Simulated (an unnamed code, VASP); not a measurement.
# HfTe2 (1T-HfTe2 monolayer): VASP beside the unnamed code, part 2 of 2

Aim: how closely do two programs agree when they are given the same cell, functional and k mesh?

VASP 6.6.1 and the unnamed code.

So far: The starting structure; VASP: band structure, PBE with D3(BJ), spin-orbit coupling.

### Step 3. The unnamed code: band structure, PBE with D3(BJ), spin-orbit coupling

Level of this step: the unnamed code beside VASP: Kohn-Sham DFT, plane waves, PBE with D3(BJ), spin-orbit coupling (unnamed code).

The unnamed code runs on its fully relativistic PAW (standard-fr) files.

The same cell, functional, mesh and smearing now go to the unnamed code, which takes its cutoff from its data sets.

Input file input.yaml:

```yaml
crystal:
  lattice:
    - [3.9108628569, 0.0, 0.0]
    - [-1.9554314285, 3.3869065848, 0.0]
    - [0.0, 0.0, 22.0]
  atoms:
    - { symbol: Hf, position: [0.0, 0.0, 0.5] }
    - { symbol: Te, position: [0.3333333333, 0.6666666667, 0.4191187066] }
    - { symbol: Te, position: [0.6666666667, 0.3333333333, 0.5808812934] }
hamiltonian:
  xc: pbe
  pseudopotentials: { kind: paw_fr }
  dispersion: d3bj
magnetization:
  noncollinear: true
  spin_orbit: true
kpoints:
  mp_grid: { grid: [9, 9, 1] }
  band_path:
    path:
      - [0.0, 0.0, 0.0]
      - [0.03846, 0.0, 0.0]
      - [0.07692, 0.0, 0.0]
      - [0.15385, 0.0, 0.0]
      - [0.19231, 0.0, 0.0]
      - [0.26923, 0.0, 0.0]
      - [0.30769, 0.0, 0.0]
      - [0.34615, 0.0, 0.0]
      - [0.42308, 0.0, 0.0]
      - [0.46154, 0.0, 0.0]
      - [0.5, 0.0, 0.0]
      - [0.48718, 0.02564, 0.0]
      - [0.47436, 0.05128, 0.0]
      - [0.44872, 0.10256, 0.0]
      - [0.4359, 0.12821, 0.0]
      - [0.41026, 0.17949, 0.0]
      - [0.39744, 0.20513, 0.0]
      - [0.37179, 0.25641, 0.0]
      - [0.35897, 0.28205, 0.0]
      - [0.34615, 0.30769, 0.0]
      - [0.33333, 0.33333, 0.0]
      - [0.30769, 0.30769, 0.0]
      - [0.25641, 0.25641, 0.0]
      - [0.23077, 0.23077, 0.0]
      - [0.20513, 0.20513, 0.0]
      - [0.15385, 0.15385, 0.0]
      - [0.12821, 0.12821, 0.0]
      - [0.07692, 0.07692, 0.0]
      - [0.05128, 0.05128, 0.0]
      - [0.0, 0.0, 0.0]
    npoints: 1
scf:
  occupations: { method: gaussian, width: 0.03 }
  n_extra_bands: 14
efield:
  axis: 3
  dipole_correction: true
  ramp_width: 0.04
output:
  forces: true
  eigenvalues: true
```

The run is started by

```console
$ dft run input.yaml --threads 4 --pin off --max-ram 9216MiB --backend cpu --events-out ev --progress --plain --runs-dir out
```

Numbers of over 12 decimals in the logs are rounded to 6 here.

The program printed:

```text
scf.n_extra_bands = 14 over 58 filled bands (N_el = 58.0): the run solves 72 bands
Engine: dft, aarch64-unknown-linux-gnu
Pseudopotentials: kind: paw_fr
Pseudopotential: Hf, paw_fr, valence charge 26, recommended cutoff 420 eV (normal), Hf.paw#standard-fr
Pseudopotential: Te, paw_fr, valence charge 16, recommended cutoff 420 eV (normal), Te.paw#standard-fr
Functional definition: PBE
  parameter kappa = 0.804
  parameter beta = 0.066725
  exchange = pbe_x(kappa = kappa, mu = beta*pi^2/3)
  correlation = pbe_c(beta = beta)
non-collinear run that drives no moment, with spin-orbit: no starting moment large enough to seed its density (crystal.atoms[].spin), no starting occupations that ask for one, no magnetisation constraint and no magnetic field, so the semilocal B_xc is pinned to zero
Crystal: 3 atoms, lattice volume = 291.406 Å³
Basis set: ecut = 420 eV, 5797 PW (Γ), exchange–correlation on 54×54×300 points (8 copies of the dense FFT grid, shifted against one another)
Bands: 72, of which v1, the nominal top of the filled ones, is band 58 counted from 1 (57 counted from 0)
Symmetry: 6 space group operations + 6 with time reversal
k-points: 12 of 81 (time reversal used)
Projection manifold: j_resolved (fully-relativistic pseudo-atomic orbitals)
Non-local potential: Hf, projectors of the file, l = 0: 3, l = 1: 4, l = 2: 4, l = 3: 6
Non-local potential: Te, projectors of the file, l = 0: 2, l = 1: 4, l = 2: 4, l = 3: 4
PAW form: soft (Blöchl's): semilocal exchange-correlation on the pseudo side does not see the compensation charge
PAW one-centre angular grid: Hf, 590 points (default); XC on 64 Gauss nodes
PAW one-centre angular grid: Te, 590 points (default); XC on 64 Gauss nodes
Initial density: superposition of atomic densities (neutral atoms: chi_scale 0, normalization atom)
Initial wavefunctions: pseudopotential atomic-orbital guess
Functional: x = pbe(κ = 0.804, μ = 0.219515), c = pbe(β = 0.066725)
iter 1 solved again at ethr=1.89e-3 eV; its pass at ethr=3.10e-3 eV (dr2=1.10e0 eV) is discarded
SCF iter   1: F=—  HF=-29708.968225 eV  |F-HF|=—  |Δ(HF+E_count)|=         —  Δρ=1.62e-2  dr2=1.09e0  dr2_m=0.00e0 (ungated)  ethr=1.89e-3  |M|=0.00e0 ∫|m|=0.00e0 μB  |m|>n=0.0e0 m-floor=0.0e0 τ_xc=0.0e0  β_m=1.00  p=0.000 e·Å  D=8.75e-15 V/Å  ΔV_dip=-0.00 eV  dr2_dipole=8.71e-10  V_vac-E_F(+/−)=5.54/5.54 eV  ⟨swp⟩=2.9  Hψ=5340  notcnv=0  defer=2
efield: sawtooth ramp at fractional position 0.9800 (placed from the atoms, in the widest stretch of the axis that holds none; the zero of the levels goes with the place), width 0.0400; the density the first Hamiltonian is built on has a dipole p = 0.000 e·Å; the dipole correction subtracts the counter field D = 8.75e-15 V/Å, which shifts the + side's vacuum level by -0.00 eV against the − side's; the planar-averaged density in the ramp window peaks in size at 4.6e-6 e/Å³
preconditioner: auto → LDOS  [insulator: Δε(μ)=0.109 eV  Ē_g=11.490 eV  σ=0.030 eV  W_gap=0.83  n_scr=56 (ndim 8)  ℏωp=11.9 eV  f_vac=0.666  D(μ)=1.74/eV (n_scr^D=6)  ε∞_Penn≈2.1  β→1.0]
spin=Noncollinear: LDOS preconditioning applied to the charge; magnetization (m_x, m_y, m_z) channels mix plain (no charge-response kernel on spin).
SCF iter   2: F=—  HF=-29708.842672 eV  |F-HF|=—  |Δ(HF+E_count)|=   1.26e-1  Δρ=1.02e-2  dr2=4.81e-1  dr2_m=0.00e0 (ungated)  ethr=1.88e-3  |M|=0.00e0 ∫|m|=0.00e0 μB  |m|>n=0.0e0 m-floor=0.0e0 τ_xc=0.0e0  β_m=0.84  p=0.000 e·Å  D=2.89e-5 V/Å  ΔV_dip=-0.00 eV  dr2_dipole=1.51e-10  V_vac-E_F(+/−)=4.26/4.26 eV  ⟨swp⟩=4.1  Hψ=2291  notcnv=0  defer=50
SCF iter   3: F=—  HF=-29708.725800 eV  |F-HF|=—  |Δ(HF+E_count)|=   1.17e-1  Δρ=4.14e-3  dr2=6.63e-2  dr2_m=0.00e0 (ungated)  ethr=8.28e-4  |M|=0.00e0 ∫|m|=0.00e0 μB  |m|>n=0.0e0 m-floor=0.0e0 τ_xc=0.0e0  β_m=0.72  p=0.000 e·Å  D=1.99e-5 V/Å  ΔV_dip=-0.00 eV  dr2_dipole=5.31e-10  V_vac-E_F(+/−)=4.81/4.81 eV  ⟨swp⟩=3.2  Hψ=1760  notcnv=0  defer=68
SCF iter   4: F=—  HF=-29708.698506 eV  |F-HF|=—  |Δ(HF+E_count)|=   2.73e-2  Δρ=1.26e-3  dr2=5.25e-3  dr2_m=0.00e0 (ungated)  ethr=1.14e-4  |M|=0.00e0 ∫|m|=0.00e0 μB  |m|>n=0.0e0 m-floor=0.0e0 τ_xc=0.0e0  β_m=0.70  p=0.000 e·Å  D=5.89e-6 V/Å  ΔV_dip=-0.00 eV  dr2_dipole=3.39e-10  V_vac-E_F(+/−)=4.73/4.73 eV  ⟨swp⟩=2.6  Hψ=1574  notcnv=0  defer=92
SCF iter   5: F=—  HF=-29708.697832 eV  |F-HF|=—  |Δ(HF+E_count)|=   6.74e-4  Δρ=4.39e-4  dr2=8.84e-4  dr2_m=0.00e0 (ungated)  ethr=9.05e-6  |M|=0.00e0 ∫|m|=0.00e0 μB  |m|>n=0.0e0 m-floor=0.0e0 τ_xc=0.0e0  β_m=0.63  p=0.000 e·Å  D=1.01e-6 V/Å  ΔV_dip=-0.00 eV  dr2_dipole=5.67e-14  V_vac-E_F(+/−)=4.69/4.69 eV  ⟨swp⟩=2.0  Hψ=1496  notcnv=0  defer=92
SCF iter   6: F=—  HF=-29708.697644 eV  |F-HF|=—  |Δ(HF+E_count)|=   1.88e-4  Δρ=1.21e-4  dr2=5.02e-5  dr2_m=0.00e0 (ungated)  ethr=1.52e-6  |M|=0.00e0 ∫|m|=0.00e0 μB  |m|>n=0.0e0 m-floor=0.0e0 τ_xc=0.0e0  β_m=0.81  p=-0.000 e·Å  D=-9.22e-7 V/Å  ΔV_dip=0.00 eV  dr2_dipole=2.09e-11  V_vac-E_F(+/−)=4.69/4.69 eV  ⟨swp⟩=2.0  Hψ=1454  notcnv=0  defer=92
SCF iter   7: F=—  HF=-29708.697684 eV  |F-HF|=—  |Δ(HF+E_count)|=   3.99e-5  Δρ=2.60e-5  dr2=4.04e-6  dr2_m=0.00e0 (ungated)  ethr=8.65e-8  |M|=0.00e0 ∫|m|=0.00e0 μB  |m|>n=0.0e0 m-floor=0.0e0 τ_xc=0.0e0  β_m=0.85  p=0.000 e·Å  D=5.17e-7 V/Å  ΔV_dip=-0.00 eV  dr2_dipole=1.01e-11  V_vac-E_F(+/−)=4.69/4.69 eV  ⟨swp⟩=2.0  Hψ=1232  notcnv=0  defer=92
SCF iter   8: F=—  HF=-29708.697685 eV  |F-HF|=—  |Δ(HF+E_count)|=   1.28e-6  Δρ=6.07e-6  dr2=1.05e-7  dr2_m=0.00e0 (ungated)  ethr=6.96e-9  |M|=0.00e0 ∫|m|=0.00e0 μB  |m|>n=0.0e0 m-floor=0.0e0 τ_xc=0.0e0  β_m=0.92  p=0.000 e·Å  D=9.46e-8 V/Å  ΔV_dip=-0.00 eV  dr2_dipole=7.50e-14  V_vac-E_F(+/−)=4.69/4.69 eV  ⟨swp⟩=2.0  Hψ=1198  notcnv=0  defer=92
SCF iter   9: F=-29708.697686 eV  HF=-29708.697686 eV  |F-HF|=8.59e-9  |Δ(HF+E_count)|=   2.61e-7  Δρ=1.17e-6  dr2=3.59e-9  dr2_m=0.00e0 (ungated)  ethr=1.72e-10  |M|=0.00e0 ∫|m|=0.00e0 μB  |m|>n=0.0e0 m-floor=0.0e0 τ_xc=0.0e0  p=0.000 e·Å  D=7.06e-8 V/Å  ΔV_dip=-0.00 eV  dr2_dipole=1.09e-12  V_vac-E_F(+/−)=4.70/4.70 eV  ⟨swp⟩=16.1  Hψ=4618  notcnv=0
SCF 1 converged in 9 iterations: F = -29708.697686 eV  dr2 = 3.59e-9
  greatest PAW one-centre occupation: 0.998 electrons in one spin orbital (limit 2), on the Hf atom at site 0 (counted from 0), in its partial waves of l = 0
NSCF: frozen V_eff on 30 k-points
efield: sawtooth ramp at fractional position 0.9800 (kept from the solve that this one continues, or follows in the run), width 0.0400; the density the first Hamiltonian is built on has a dipole p = 0.000 e·Å; the dipole correction subtracts the counter field D = 7.06e-8 V/Å, which shifts the + side's vacuum level by -0.00 eV against the − side's; the planar-averaged density in the ramp window peaks in size at 4.6e-6 e/Å³
SCF converged after 9 iterations
Magnetization: |M| = 0.0000 μB,  M = (+0.0000, +0.0000, +0.0000) μB
Absolute magnetization: 0.0000 μB (∫|m|)
  site 0: m = (+0.0000, +0.0000, +0.0000) μB, |m| = 0.0000 μB  (R = 1.19 Å)
  site 1: m = (+0.0000, +0.0000, +0.0000) μB, |m| = 0.0000 μB  (R = 1.19 Å)
  site 2: m = (+0.0000, +0.0000, +0.0000) μB, |m| = 0.0000 μB  (R = 1.19 Å)
Free energy (F): -29708.697686 eV
Harris-Foulkes:  -29708.697686 eV  (|F-HF|=8.59e-9)
Internal energy: -29708.695563 eV  (E = F + TS)
E sigma→0 (E₀):  -29708.696624 eV
Entropy (-TS):   -0.002123 eV (-0.708 meV/atom)
Fermi energy:    0.256538 eV
Dipole field:    D = -0.000001 V/Å  (p = -0.000002 e·Å, saw-weighted, corrected)
Work function:   Φ+ = 4.6951 eV   Φ− = 4.6951 eV
Levels:          The Fermi level and band energies are counted from a zero that moves with the ramp; work functions are not
--- Per-component energies (eV) ---
  E_band       = -1278.610630
  E_kinetic    = 783.217144
  E_local      = -59387.940914  (includes V_loc(G=0)·N_el)
  E_nonlocal   = -1864.758434
  E_hartree    = 29499.965692
  E_xc         = -547.914019
  E_vxc        = -473.767987  (∫ρ·V_xc dr)
  E_paw        = -16276.249416  (= ΣΔE_a)
  E_vpaw       = 664.704624  (= ΣTr[D̂ρ^β])
  E_aug_tail   = -0.000401  (compensation charges beyond the density's cutoff)
  E_efield     = 0.000000  (sawtooth field / dipole correction)
  E_vefield    = 0.000000  (∫n·V_field dr)
  E_ewald      = 18085.898529
  E_disp       = -0.913743  (pairwise vdW)
  E_smearing   = -0.002123  (= −TS)
  E_closure    = -0.000000  (closes the sum)
  Σ components = -29708.697686   (vs F -29708.697686, Δ=0.00e0)
--- Forces (eV/Å), atoms counted from 1 ---
  atom   1  Hf     0.00000000     0.00000000    -0.00000059
  atom   2  Te     0.00000000     0.00000000    -0.09720224
  atom   3  Te    -0.00000000    -0.00000000     0.09720352
  max |Σ_I F_I| component: 6.85e-7 eV/Å
--- Band table (eV; the first three rows and the last of 12) ---
  k-point 0: bands = [... 54 lower, 0.4447, 0.4447, 1.0871, 1.0871, 1.0970, 1.0970, 1.2705, 1.2705, ... 10 higher]
  k-point 1: bands = [... 54 lower, -0.4110, -0.4110, 0.2385, 0.2385, 1.1276, 1.1276, 1.7376, 1.7376, ... 10 higher]
  k-point 2: bands = [... 54 lower, -0.9231, -0.9231, -0.3048, -0.3048, 0.7698, 0.7698, 2.1956, 2.1956, ... 10 higher]
  k-point 11: bands = [... 54 lower, -1.9443, -1.9443, -1.9309, -1.9309, 1.9134, 1.9134, 2.2649, 2.2649, ... 10 higher]
```

Elapsed: 52 s, on 4 threads of Arm Neoverse V1, shared host; peak memory 1.9 GiB; 3.3 min of CPU time.

### Step 4. Differences

Known differences besides the PAW data sets themselves: spin-orbit coupling enters by fully relativistic files in the unnamed code and inside the spheres in VASP; the data sets hold 58 valence electrons in the unnamed code (fully relativistic PAW (standard-fr) files) and 16 in VASP; the cutoff is 420 eV in the unnamed code and 350 eV in VASP (PREC = Normal). Total energies have different zeros and are not compared.

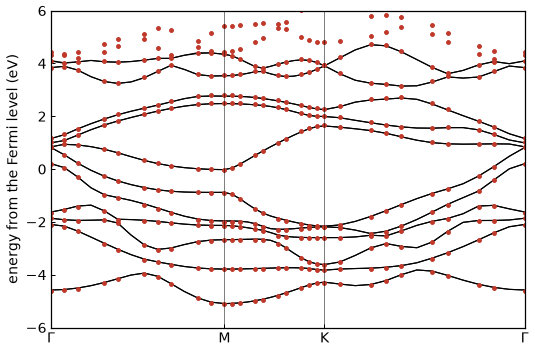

Bands from VASP (lines) and levels from the unnamed code (dots). Dots without a line are higher empty bands that the VASP plot leaves out.

At this near-relaxed geometry the largest component of a force difference is 74 meV/Å. Levels from 3 eV below to 2 eV above the Fermi level differ by 16 meV r.m.s. and 30 meV at most; each VASP level is matched to the nearest of the unnamed code, which flatters the figure a little.

### Step 5. What moves the difference

The difference is large enough to ask for its cause, so further runs change the set-up of one program at a time, as the table lists.

```csv
run,r.m.s. force difference (meV/Å)
as above,35
The unnamed code's larger PAW set (cutoff 620 eV),37
norm-conserving potentials (cutoff 1088 eV),35
```

Wall times of the further runs, in the table's order: the unnamed code 1.8 min and the unnamed code 3.1 min, on 4 threads of Arm Neoverse V1, shared host.

### Step 6. What came out

```
r.m.s. force difference (band structure, PBE with D3(BJ), spin-orbit coupling) : 35 meV/Å
```

The r.m.s. force difference is 35 meV/Å (band structure, PBE with D3(BJ), spin-orbit coupling), beyond the 12 meV/Å picked in this series as the mark of a large difference. For band structure, PBE with D3(BJ), spin-orbit coupling: no further run halves the r.m.s. force difference; only the unnamed code's side was varied, and the unnamed code's runs with other potentials lie closer to each other than to VASP, which for this quantity points to VASP's side; this was not tested here. 6 further runs on this material are not shown. How closely two codes agree says nothing of how well the functional describes the real material.

[Lines on the potential files, build, host, timing and source positions are cut from VASP's logs without a mark.]

[Logs are printed without paths, hosts, clocks, repeated set-up lines and the standing remarks that a program may print on its own settings, such as how far it seeks lower states.]

[Hosts, paths, dates, database ids (printed as entryN), source tags and the programs' standing remarks are cut or masked in the printed files.]
